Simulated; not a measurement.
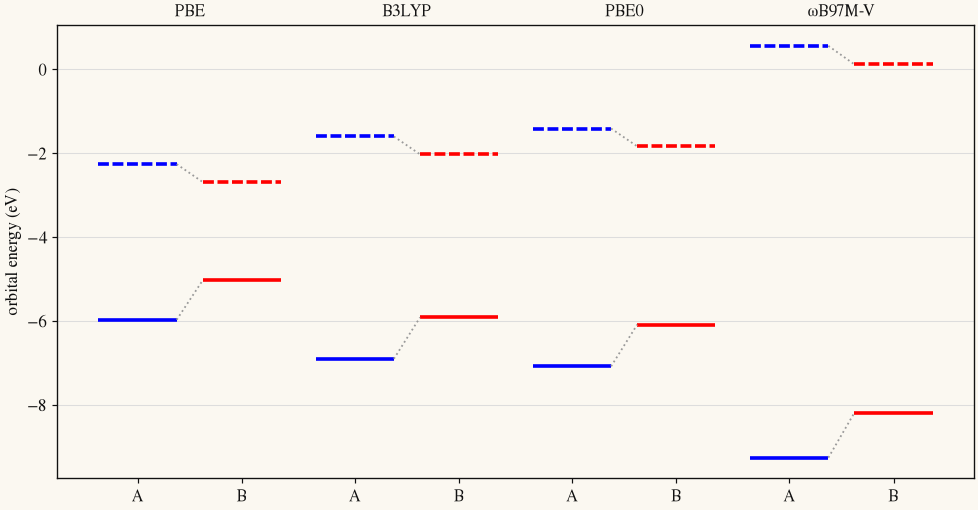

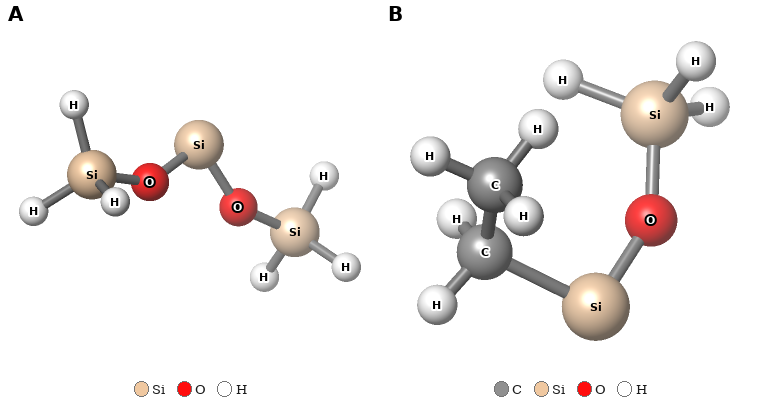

One change: A, Si₃H₆O₂ (SMILES [SiH3]O[Si]O[SiH3]), becomes B, C₂H₈OSi₂ (SMILES CC[Si]O[SiH3]). SiH₃O (bound through O) on Si is replaced by C₂H₅. HOMO (solid) and LUMO (dashed) computed in def2-TZVPP at PBE0-D4/def2-TZVP geometries, both minima by their frequencies, gas phase. Empty levels above zero depend strongly on the basis.

**What does the change do to HOMO and LUMO?**

PBE: the HOMO rises by 0.94 eV, the LUMO falls by 0.43 eV, and the separation goes from 3.71 to 2.34 eV. B3LYP: the HOMO rises by 0.99 eV, the LUMO falls by 0.43 eV, and the separation goes from 5.30 to 3.89 eV. PBE0: the HOMO rises by 0.99 eV, the LUMO falls by 0.43 eV, and the separation goes from 5.67 to 4.25 eV. ωB97M-V: the HOMO rises by 1.07 eV, the LUMO falls by 0.44 eV, and the separation goes from 9.82 to 8.30 eV.

**Do the functionals agree on the effect?**

They agree on the direction for both levels; the HOMO shift lies between 0.94 and 1.07 eV and the LUMO shift between −0.44 and −0.43 eV, while the separations themselves differ by up to 6.1 eV between functionals.

Known limits of this run: one conformer of each flexible molecule.
